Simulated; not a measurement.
**Cs on Al(111): change of the work function**

Wanted: Δφ(θ) for Cs/Al(111), starting from the fcc site.

Method: plane-wave DFT, PBE, built-in PAW.

### Step 1. The starting structure

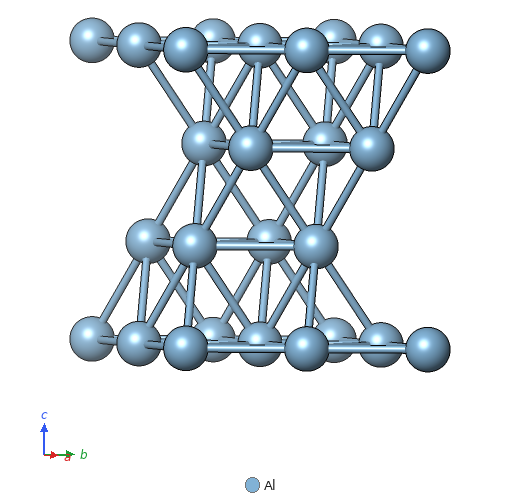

Start, viewed from the side, with the c axis up; aluminium light blue. 2×2×1 cells are drawn. Some periodic images of atoms are drawn too.

The cell holds 4 atoms: 4 Al. Cell: a = 2.864 Å, b = 2.864 Å, c = 25.015 Å, α = 90.0°, β = 90.0°, γ = 60.0°. Vacuum lies along c.

### Step 2. The clean slab

The bare slab comes first, as the zero from which every change is counted. The two lowest layers are held at bulk places and the upper ones relax. The dipole correction removes the false field that a one-sided slab makes across the periodic vacuum, so each face gets a flat vacuum level of its own.

Input file input.yaml:

```yaml
crystal:
  lattice:
    - [2.8637824638, 0.0, 0.0]
    - [1.4318912319, 2.4801083646, 0.0]
    - [0.0, 0.0, 25.0148057707]
  atoms:
    - { symbol: Al, position: [0.0, 0.0, 0.3597869231] }
    - { symbol: Al, position: [0.3333333333, 0.3333333333, 0.4532623077] }
    - { symbol: Al, position: [0.6666666667, 0.6666666667, 0.5467376923] }
    - { symbol: Al, position: [0.0, 0.0, 0.6402130769] }
kpoints:
  mp_grid: { grid: [12, 12, 1] }
hamiltonian:
  xc: pbe
scf:
  occupations: { method: fermi_dirac, width: 0.1 }
  convergence: { dr2_threshold: 1.0e-08 }
efield:
  axis: 3
  dipole_correction: true
  ramp_position: 0.97
  ramp_width: 0.06
relax:
  f_tol: 0.02
  max_steps: 60
  constraints: [{ sites: [0, 1] }]
output:
  write_potential: true
  write_density: true
  volumetric_format: npy
```

Command:

```sh
dft run input.yaml --threads 2 --pin off --max-ram 4096MiB --backend cpu --events-out ev --progress --plain --runs-dir out
```

Numbers of over 12 decimals in the logs are rounded to 6 here.

Log:

```text
Engine: dft, aarch64-unknown-linux-gnu
Pseudopotentials: kind: paw
Pseudopotential: Al, paw, valence charge 3, recommended cutoff 420 eV (normal), Al.paw
Functional definition: PBE
  parameter kappa = 0.804
  parameter beta = 0.066725
  exchange = pbe_x(kappa = kappa, mu = beta*pi^2/3)
  correlation = pbe_c(beta = beta)
Crystal: 4 atoms, lattice volume = 177.667 Å³
Basis set: ecut = 420 eV, 3467 PW (Γ), exchange–correlation on 40×40×360 points (8 copies of the dense FFT grid, shifted against one another)
Bands: 10, of which v1, the nominal top of the filled ones, is band 6 counted from 1 (5 counted from 0)
Symmetry: 6 space group operations
k-points: 19 of 144 (time reversal used)
Non-local potential: Al, projectors of the file, l = 0: 2, l = 1: 2, l = 2: 1
PAW form: soft (Blöchl's): semilocal exchange-correlation on the pseudo side does not see the compensation charge
PAW one-centre angular grid: Al, 110 points (default); XC on 64 Gauss nodes
Initial density: superposition of atomic densities (neutral atoms: chi_scale 0, normalization atom), corrected by the library's trained network
Initial wavefunctions: pseudopotential atomic-orbital guess
Functional: x = pbe(κ = 0.804, μ = 0.219515), c = pbe(β = 0.066725)
SCF iter   1: F=—  HF=-2149.281065 eV  |F-HF|=—  |Δ(HF+E_count)|=         —  Δρ=1.37e-3  dr2=4.13e-2  ethr=1.77e-3  p=-0.000 e·Å  D=-1.79e-14 V/Å  ΔV_dip=0.00 eV  dr2_dipole=1.23e-6  V_vac-E_F(+/−)=3.96/3.96 eV  ⟨swp⟩=8.2  Hψ=1709  notcnv=0
efield: sawtooth ramp at fractional position 0.9700 (set: `efield.ramp_position`, or a place that a band, a saddle search or an elastic batch's reference lends), width 0.0600; the density the first Hamiltonian is built on has a dipole p = -0.000 e·Å; the dipole correction subtracts the counter field D = -1.79e-14 V/Å, which shifts the + side's vacuum level by +0.00 eV against the − side's; the planar-averaged density in the ramp window peaks in size at 6.8e-6 e/Å³
preconditioner: auto → LDOS  [metal: Δε(μ)=0.035 eV  Ē_g=6.481 eV  σ=0.100 eV  W_gap=0.09  n_scr=12 (ndim 8)  ℏωp=9.7 eV  f_vac=0.517  D(μ)=1.93/eV (n_scr^D=10)  β→1.0]
SCF iter   2: F=—  HF=-2149.278663 eV  |F-HF|=—  |Δ(HF+E_count)|=   2.40e-3  Δρ=4.15e-4  dr2=5.50e-4  ethr=3.44e-4  p=-0.000 e·Å  D=-2.16e-5 V/Å  ΔV_dip=0.00 eV  dr2_dipole=9.75e-7  V_vac-E_F(+/−)=4.05/4.05 eV  ⟨swp⟩=1.4  Hψ=364  notcnv=0
SCF iter   3: F=—  HF=-2149.278781 eV  |F-HF|=—  |Δ(HF+E_count)|=   1.18e-4  Δρ=1.46e-4  dr2=1.74e-4  ethr=4.59e-6  p=-0.000 e·Å  D=-1.14e-5 V/Å  ΔV_dip=0.00 eV  dr2_dipole=2.68e-9  V_vac-E_F(+/−)=4.05/4.05 eV  ⟨swp⟩=2.3  Hψ=349  notcnv=0
SCF iter   4: F=—  HF=-2149.278775 eV  |F-HF|=—  |Δ(HF+E_count)|=   6.25e-6  Δρ=2.72e-5  dr2=6.01e-6  ethr=1.45e-6  p=-0.000 e·Å  D=-4.98e-6 V/Å  ΔV_dip=0.00 eV  dr2_dipole=2.20e-9  V_vac-E_F(+/−)=4.05/4.05 eV  ⟨swp⟩=2.6  Hψ=311  notcnv=0
SCF iter   5: F=—  HF=-2149.278723 eV  |F-HF|=—  |Δ(HF+E_count)|=   5.25e-5  Δρ=8.22e-6  dr2=2.22e-7  ethr=5.01e-8  p=-0.000 e·Å  D=-2.02e-6 V/Å  ΔV_dip=0.00 eV  dr2_dipole=6.48e-11  V_vac-E_F(+/−)=4.05/4.05 eV  ⟨swp⟩=2.3  Hψ=315  notcnv=0
SCF iter   6: F=—  HF=-2149.278723 eV  |F-HF|=—  |Δ(HF+E_count)|=   3.20e-7  Δρ=1.90e-6  dr2=2.67e-8  ethr=1.85e-9  p=-0.000 e·Å  D=-6.66e-7 V/Å  ΔV_dip=0.00 eV  dr2_dipole=4.13e-15  V_vac-E_F(+/−)=4.05/4.05 eV  ⟨swp⟩=2.4  Hψ=314  notcnv=0
SCF iter   7: F=-2149.278723 eV  HF=-2149.278723 eV  |F-HF|=4.15e-9  |Δ(HF+E_count)|=   1.70e-8  Δρ=3.92e-7  dr2=9.37e-10  ethr=8.33e-11  p=-0.000 e·Å  D=-7.30e-8 V/Å  ΔV_dip=0.00 eV  dr2_dipole=1.46e-13  V_vac-E_F(+/−)=4.05/4.05 eV  ⟨swp⟩=9.1  Hψ=1233  notcnv=0
SCF 1 converged in 7 iterations: F = -2149.278723 eV  dr2 = 9.37e-10
  greatest PAW one-centre occupation: 0.462 electrons in one spin orbital (limit 2), on the Al atom at site 0 (counted from 0), in its partial waves of l = 0
relax step   1: F+E_penalty+E_count = -2149.27872285 eV  Δ(F+E_penalty+E_count) = +0.000e0 eV  max|allowed force component| = 1.320e-1 eV/Å  Δτ_max = 0.0000 Å  (7 SCF iters, accepted)
Initial density: handed on by an earlier stage of this run
Initial wavefunctions: those handed on with the density
iter 1 solved again at ethr=3.27e-4 eV; its pass at ethr=3.10e-3 eV (dr2=3.92e-2 eV) is discarded
SCF iter   1: F=—  HF=-2149.285072 eV  |F-HF|=—  |Δ(HF+E_count)|=         —  Δρ=1.34e-3  dr2=3.83e-2  ethr=3.27e-4  p=-0.000 e·Å  D=-7.52e-8 V/Å  ΔV_dip=0.00 eV  dr2_dipole=4.72e-3  V_vac-E_F(+/−)=4.05/4.05 eV  ⟨swp⟩=1.2  Hψ=1170  notcnv=0
efield: sawtooth ramp at fractional position 0.9700 (set: `efield.ramp_position`, or a place that a band, a saddle search or an elastic batch's reference lends), width 0.0600; the density the first Hamiltonian is built on has a dipole p = -0.000 e·Å; the dipole correction subtracts the counter field D = -7.52e-8 V/Å, which shifts the + side's vacuum level by +0.00 eV against the − side's; the planar-averaged density in the ramp window peaks in size at 1.7e-7 e/Å³
preconditioner: auto → LDOS  [metal: Δε(μ)=0.063 eV  Ē_g=6.503 eV  σ=0.100 eV  W_gap=0.15  n_scr=12 (ndim 8)  ℏωp=9.7 eV  f_vac=0.521  D(μ)=1.95/eV (n_scr^D=10)  β→1.0]
SCF iter   2: F=—  HF=-2149.281980 eV  |F-HF|=—  |Δ(HF+E_count)|=   3.09e-3  Δρ=4.25e-4  dr2=1.25e-3  ethr=3.19e-4  p=0.000 e·Å  D=1.82e-7 V/Å  ΔV_dip=-0.00 eV  dr2_dipole=2.59e-4  V_vac-E_F(+/−)=4.03/4.03 eV  ⟨swp⟩=2.1  Hψ=258  notcnv=0
SCF iter   3: F=—  HF=-2149.281849 eV  |F-HF|=—  |Δ(HF+E_count)|=   1.31e-4  Δρ=1.92e-4  dr2=2.96e-4  ethr=1.04e-5  p=0.000 e·Å  D=6.48e-5 V/Å  ΔV_dip=-0.00 eV  dr2_dipole=1.61e-6  V_vac-E_F(+/−)=4.02/4.02 eV  ⟨swp⟩=2.4  Hψ=337  notcnv=0
SCF iter   4: F=—  HF=-2149.281822 eV  |F-HF|=—  |Δ(HF+E_count)|=   2.67e-5  Δρ=2.12e-5  dr2=3.32e-6  ethr=2.46e-6  p=0.000 e·Å  D=8.41e-5 V/Å  ΔV_dip=-0.00 eV  dr2_dipole=8.88e-8  V_vac-E_F(+/−)=4.02/4.02 eV  ⟨swp⟩=2.3  Hψ=272  notcnv=0
SCF iter   5: F=—  HF=-2149.281817 eV  |F-HF|=—  |Δ(HF+E_count)|=   5.30e-6  Δρ=7.09e-6  dr2=1.97e-7  ethr=2.77e-8  p=0.000 e·Å  D=7.28e-5 V/Å  ΔV_dip=-0.00 eV  dr2_dipole=1.99e-8  V_vac-E_F(+/−)=4.02/4.02 eV  ⟨swp⟩=2.4  Hψ=343  notcnv=0
SCF iter   6: F=—  HF=-2149.281817 eV  |F-HF|=—  |Δ(HF+E_count)|=   1.41e-7  Δρ=1.36e-6  dr2=1.11e-8  ethr=1.64e-9  p=0.000 e·Å  D=6.54e-5 V/Å  ΔV_dip=-0.00 eV  dr2_dipole=2.37e-11  V_vac-E_F(+/−)=4.02/4.02 eV  ⟨swp⟩=2.5  Hψ=297  notcnv=0
SCF iter   7: F=-2149.281817 eV  HF=-2149.281817 eV  |F-HF|=2.26e-9  |Δ(HF+E_count)|=   5.33e-9  Δρ=3.42e-7  dr2=9.00e-10  ethr=8.33e-11  p=0.000 e·Å  D=6.31e-5 V/Å  ΔV_dip=-0.00 eV  dr2_dipole=5.33e-14  V_vac-E_F(+/−)=4.02/4.02 eV  ⟨swp⟩=9.1  Hψ=1236  notcnv=0
SCF 2 converged in 7 iterations: F = -2149.281817 eV  dr2 = 9.00e-10
  greatest PAW one-centre occupation: 0.463 electrons in one spin orbital (limit 2), on the Al atom at site 3 (counted from 0), in its partial waves of l = 0
relax step   2: F+E_penalty+E_count = -2149.28181683 eV  Δ(F+E_penalty+E_count) = -3.094e-3 eV  max|allowed force component| = 5.697e-2 eV/Å  Δτ_max = 0.0619 Å  (7 SCF iters, accepted)
SCF iter   1: F=—  HF=-2149.282212 eV  |F-HF|=—  |Δ(HF+E_count)|=         —  Δρ=2.15e-4  dr2=1.06e-3  ethr=4.10e-5  p=0.000 e·Å  D=6.31e-5 V/Å  ΔV_dip=-0.00 eV  dr2_dipole=1.83e-4  V_vac-E_F(+/−)=4.02/4.02 eV  ⟨swp⟩=2.3  Hψ=665  notcnv=0
efield: sawtooth ramp at fractional position 0.9700 (set: `efield.ramp_position`, or a place that a band, a saddle search or an elastic batch's reference lends), width 0.0600; the density the first Hamiltonian is built on has a dipole p = 0.000 e·Å; the dipole correction subtracts the counter field D = 6.31e-5 V/Å, which shifts the + side's vacuum level by -0.00 eV against the − side's; the planar-averaged density in the ramp window peaks in size at 5.2e-8 e/Å³
preconditioner: auto → LDOS  [metal: Δε(μ)=0.068 eV  Ē_g=6.492 eV  σ=0.100 eV  W_gap=0.16  n_scr=12 (ndim 8)  ℏωp=9.7 eV  f_vac=0.520  D(μ)=1.91/eV (n_scr^D=10)  β→1.0]
SCF iter   2: F=—  HF=-2149.282106 eV  |F-HF|=—  |Δ(HF+E_count)|=   1.05e-4  Δρ=1.28e-4  dr2=8.40e-5  ethr=8.82e-6  p=0.000 e·Å  D=7.97e-5 V/Å  ΔV_dip=-0.00 eV  dr2_dipole=8.18e-7  V_vac-E_F(+/−)=4.02/4.02 eV  ⟨swp⟩=1.6  Hψ=363  notcnv=0
SCF iter   3: F=—  HF=-2149.282096 eV  |F-HF|=—  |Δ(HF+E_count)|=   1.06e-5  Δρ=2.29e-5  dr2=9.96e-6  ethr=7.00e-7  p=-0.000 e·Å  D=-1.38e-5 V/Å  ΔV_dip=0.00 eV  dr2_dipole=1.95e-6  V_vac-E_F(+/−)=4.02/4.02 eV  ⟨swp⟩=2.7  Hψ=381  notcnv=0
SCF iter   4: F=—  HF=-2149.282096 eV  |F-HF|=—  |Δ(HF+E_count)|=   1.92e-7  Δρ=5.61e-6  dr2=6.74e-7  ethr=8.30e-8  p=-0.000 e·Å  D=-3.55e-5 V/Å  ΔV_dip=0.00 eV  dr2_dipole=1.17e-7  V_vac-E_F(+/−)=4.02/4.02 eV  ⟨swp⟩=1.4  Hψ=224  notcnv=0
SCF iter   5: F=-2149.282096 eV  HF=-2149.282096 eV  |F-HF|=7.79e-9  |Δ(HF+E_count)|=   4.76e-8  Δρ=9.72e-7  dr2=3.57e-9  ethr=8.33e-11  p=-0.000 e·Å  D=-4.17e-5 V/Å  ΔV_dip=0.00 eV  dr2_dipole=4.91e-10  V_vac-E_F(+/−)=4.02/4.02 eV  ⟨swp⟩=8.5  Hψ=1456  notcnv=0
SCF 3 converged in 5 iterations: F = -2149.282096 eV  dr2 = 3.57e-9
  greatest PAW one-centre occupation: 0.463 electrons in one spin orbital (limit 2), on the Al atom at site 0 (counted from 0), in its partial waves of l = 0
relax step   3: F+E_penalty+E_count = -2149.28209604 eV  Δ(F+E_penalty+E_count) = -2.792e-4 eV  max|allowed force component| = 2.389e-3 eV/Å  Δτ_max = 0.0093 Å  (5 SCF iters, accepted)
NSCF: frozen V_eff on 19 k-points
the band table was solved once a step of the walk had ended and its energy, with any forces and stress, was formed, with the checks that follow a solve (2035 applications of the Hamiltonian). They found nothing against the state; the energy, forces and stress were not computed again (output.eigenvalues in the input reference)
WARN: The input density's exchange-correlation potential varies sharply where the density is thin. Do not read a vacuum level from v_tot or v_xc, or from such a field of the output density. On a cell that repeats whose density bears no net charge and no dipole along the vacuum's axis use v_es (v_loc + v_h of the components); under efield.dipole_correction with no amplitude use v_es + v_field, which holds any external [...]
SCF converged after 5 iterations
Free energy (F): -2149.282096 eV
Harris-Foulkes:  -2149.282096 eV  (|F-HF|=7.79e-9)
Internal energy: -2149.219587 eV  (E = F + TS)
E sigma→0 (E₀):  -2149.250841 eV
Entropy (-TS):   -0.062509 eV (-15.627 meV/atom)
Fermi energy:    0.479266 eV
Dipole field:    D = -0.000073 V/Å  (p = -0.000072 e·Å, saw-weighted, corrected)
Work function:   Φ+ = 4.0205 eV   Φ− = 4.0187 eV
Levels:          The Fermi level and band energies are counted from a zero that moves with the ramp; work functions are not
--- Per-component energies (eV) ---
  E_band       = -44.413710
  E_kinetic    = 87.546440
  E_local      = -3014.590194  (includes V_loc(G=0)·N_el)
  E_nonlocal   = 41.703702
  E_hartree    = 1484.218628
  E_xc         = -156.809171
  E_vxc        = -112.957825  (∫ρ·V_xc dr)
  E_paw        = -1869.225999  (= ΣΔE_a)
  E_vpaw       = -14.554873  (= ΣTr[D̂ρ^β])
  E_aug_tail   = -0.000009  (compensation charges beyond the density's cutoff)
  E_efield     = 0.000000  (sawtooth field / dipole correction)
  E_vefield    = -0.000024  (∫n·V_field dr)
  E_ewald      = 1277.937017
  E_smearing   = -0.062509  (= −TS)
  E_closure    = -0.000000  (closes the sum)
  Σ components = -2149.282096   (vs F -2149.282096, Δ=0.00e0)
--- Forces (eV/Å), atoms counted from 1 ---
  atom   1  Al    -0.00000000     0.00000000     0.01001900
  atom   2  Al    -0.00000000     0.00000000    -0.01099822
  atom   3  Al     0.00000000    -0.00000000    -0.00139935
  atom   4  Al    -0.00000000    -0.00000000     0.00238930
  max |Σ_I F_I| component: 1.07e-5 eV/Å
--- Band table (eV; the first three rows and the last of 19) ---
  k-point 0: bands = ["-10.3221", "-9.2285", "-7.6200", "-5.3461", "-2.8883", "0.0394", "2.5925", "4.0136", "4.4355", "5.4494"]
  k-point 1: bands = ["-10.1555", "-9.0628", "-7.4556", "-5.1818", "-2.7320", "0.1950", "2.7478", "4.1769", "4.6017", "5.6108"]
  k-point 2: bands = ["-9.6568", "-8.5668", "-6.9634", "-4.6912", "-2.2635", "0.6555", "3.1920", "4.6420", "5.0801", "5.6506"]
  k-point 18: bands = ["-2.6054", "-2.5276", "-2.5272", "-1.6010", "-1.5972", "-1.4746", "-0.1635", "-0.1632", "0.8321", "2.3628"]
--- Relaxed structure (3 steps of the walk, 3 accepted, 0 SCFs on fresh bases) ---
  F+E_penalty+E_count = -2149.28209604 eV   max|allowed force component| = 2.389e-3 eV/Å
  atoms:
    - { symbol: Al, position: [0.0, 0.0, 0.3597869231] }
    - { symbol: Al, position: [0.333333, 0.333333, 0.453262] }
    - { symbol: Al, position: [0.666667, 0.666667, 0.544636] }
    - { symbol: Al, position: [0, 0, 0.637923] }
```

It took 6 s on 2 threads of Arm Neoverse V1, shared host; peak memory 0.35 GiB.

The steps of the relaxation:

| step | energy less that of the first step (eV) | largest force component (eV/Å) |
| --- | --- | --- |
| 1 | 0.0000 | 0.1320 |
| 2 | -0.0031 | 0.0570 |
| 3 | -0.0034 | 0.0024 |

The run keeps the 6 symmetry operations that it works with, so distortions that break them were not tested.

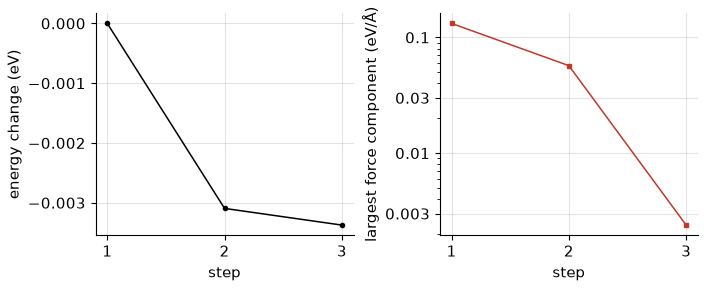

Energy and largest force along the relaxation.

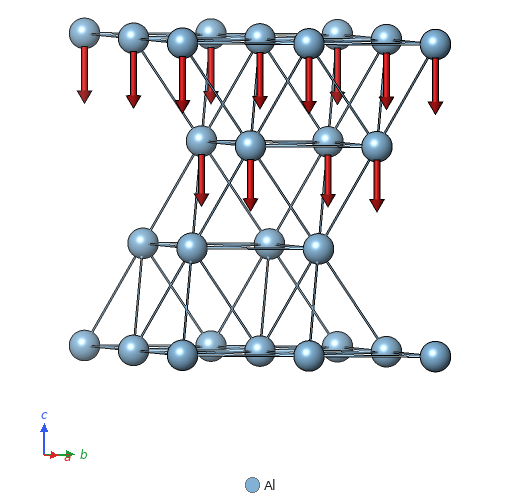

Displacements in the relaxation, exaggerated; the longest in the cell stands for 0.06 Å. 2×2×1 cells are drawn. Some periodic images of atoms are drawn too.

The atoms that moved most (Å):

| atom | dx | dy | dz | length |
| --- | --- | --- | --- | --- |
| Al4 | 0.000 | 0.000 | -0.057 | 0.057 |
| Al3 | 0.000 | 0.000 | -0.053 | 0.053 |

Final coordinates:

```cif
data_structure
_symmetry_space_group_name_H-M 'P 1'
_symmetry_Int_Tables_number 1
_cell_length_a 2.8638
_cell_length_b 2.8638
_cell_length_c 25.0148
_cell_angle_alpha 90.000
_cell_angle_beta 90.000
_cell_angle_gamma 60.000
_cell_volume 177.67
loop_
_atom_site_label
_atom_site_type_symbol
_atom_site_fract_x
_atom_site_fract_y
_atom_site_fract_z
_atom_site_occupancy
Al1 Al 0.00000 0.00000 0.35979 1
Al2 Al 0.33333 0.33333 0.45326 1
Al3 Al 0.66667 0.66667 0.54464 1
Al4 Al 0.00000 0.00000 0.63792 1
```

This step gave:

| Item | Value |
| --- | --- |
| energy at zero smearing | -2149.2508 eV |
| work function, upper face | 4.021 eV |
| dipole along the normal | -7.20e-5 e·Å |

Running mean over 2.338 Å of the planar mean; the ramp of the sawtooth is left out. Electron's electrostatic potential energy less the Fermi level against z:

| z (Å) | electron's electrostatic potential energy less the Fermi level (eV) |
| --- | --- |
| 4 | 4.02 |
| 6 | 3.92 |
| 8 | -1.37 |
| 10 | -4.58 |
| 12 | -4.78 |
| 14 | -4.62 |
| 16 | -4.37 |
| 18 | 3.02 |
| 20 | 4.01 |

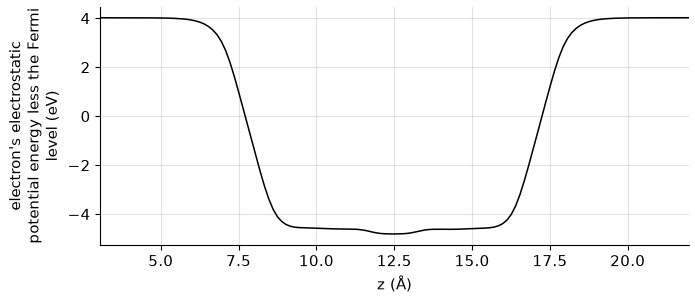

Electron's electrostatic potential energy less the Fermi level against z.

The relaxation took 3 steps and lowered the energy by 0.0034 eV; the largest force on the free atoms ends at 0.0024 eV/Å.

The work function of the upper face is 4.02 eV.

[end of part 1 of 4]

[Logs are printed without paths, hosts, clocks, repeated set-up lines and the standing remarks that a program may print on its own settings, such as how far it seeks lower states.]

[Hosts, paths, dates, database ids (printed as entryN), source tags and the programs' standing remarks are cut or masked in the printed files.]

[Maps of the electrostatic potential energy from the program leave out the sawtooth potential of an applied field or a dipole correction, so their vacuum need not be flat; planar profiles and work functions include it.]
